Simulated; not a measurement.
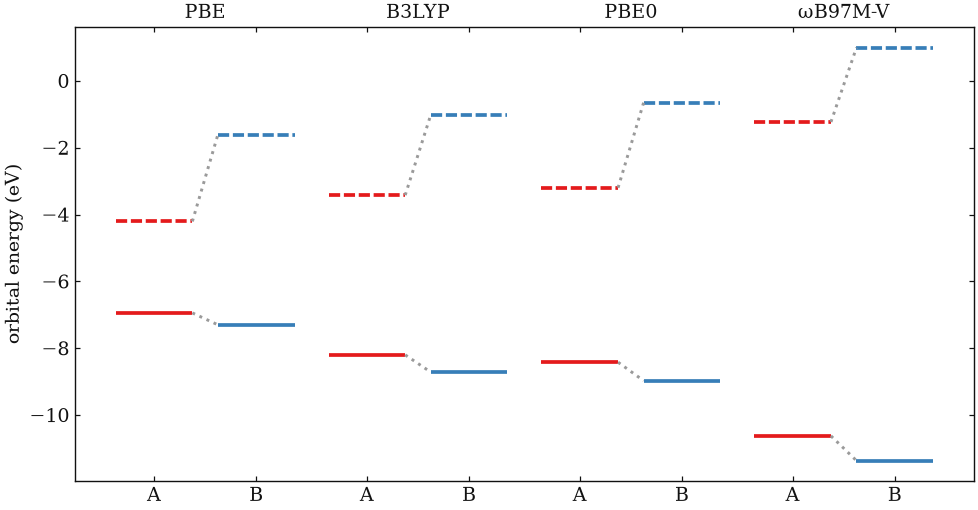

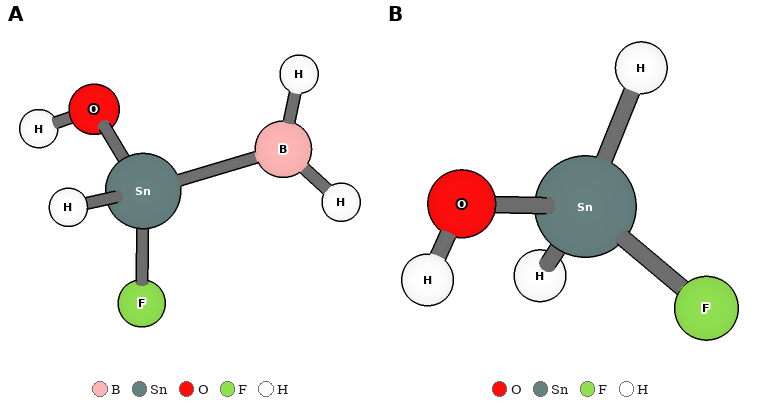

One change: A, BSnH₄OF (SMILES [BH2][Sn@@H]([OH])[F]), becomes B, SnH₃OF (SMILES [OH][SnH2][F]). BH₂ on Sn is replaced by H. HOMO (solid) and LUMO (dashed) computed in def2-TZVPP at PBE0-D4/def2-TZVP geometries, both minima by their frequencies, gas phase. Empty levels above zero depend strongly on the basis.

What does the change do to HOMO and LUMO?

Answer. PBE: the HOMO falls by 0.36 eV, the LUMO rises by 2.60 eV, and the separation goes from 2.74 to 5.69 eV. B3LYP: the HOMO falls by 0.52 eV, the LUMO rises by 2.40 eV, and the separation goes from 4.78 to 7.70 eV. PBE0: the HOMO falls by 0.55 eV, the LUMO rises by 2.55 eV, and the separation goes from 5.22 to 8.32 eV. ωB97M-V: the HOMO falls by 0.74 eV, the LUMO rises by 2.23 eV, and the separation goes from 9.40 to 12.36 eV.

Do the functionals agree on the effect?

Answer. They agree on the direction for both levels; the HOMO shift lies between −0.74 and −0.36 eV and the LUMO shift between 2.23 and 2.60 eV, while the separations themselves differ by up to 6.7 eV between functionals.

Note: core potentials past krypton; spin-orbit coupling is left out, and with Sn it can shift these values.
